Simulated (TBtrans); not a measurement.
# Alkanedithiol-8 between adatoms on two Au(111) faces, 3 x 3 cell: one junction, two ways to compute it

The conductance of alkanedithiol-8 between adatoms on two Au(111) faces, 3 x 3 cell, counted for one cell of the surface net, at zero bias, for electrons of each energy, on one geometry (PBE, SIESTA), by DZP basis; SZP basis. SZ, SZP and DZP are atomic-orbital bases of growing size. The atoms stand where they were built, without relaxation. Spin–orbit coupling is left out. Both spins are treated alike.

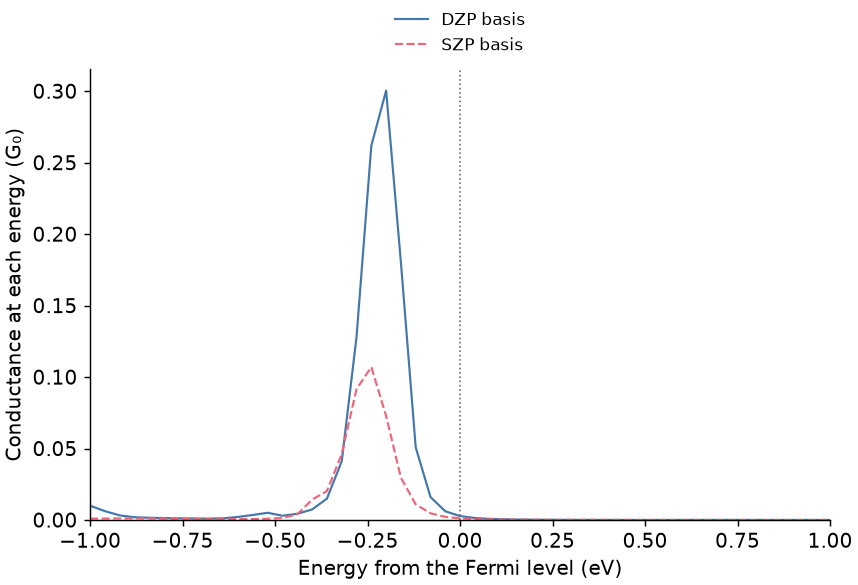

| run | conductance at the Fermi level (G₀ = 2e²/h) |
| --- | --- |
| DZP basis | 0.00273 |
| SZP basis | 0.00114 |

At the Fermi level the largest conductance, 0.00273 G₀ (DZP basis), is 2.4 times the smallest, 0.00114 G₀ (SZP basis). The largest difference from the first one anywhere in the window is 0.23 G₀. Peaks and dips narrower than the step between energies can be missed or misdrawn.

Wall times in the study that this comes from, which may hold more runs than are used here (TBtrans, transmission, PBE, H8Au37C4S, 100 atoms, k-mesh 4×4×2, transverse mesh 4×4), all on 8 MPI ranks of Arm Neoverse V1, shared host:

| basis | wall time |
| --- | --- |
| DZP | 16 min |
| SZP | 5.3 min |

Each time is that of one step. Some steps read the files of earlier runs, which need not all be listed here.
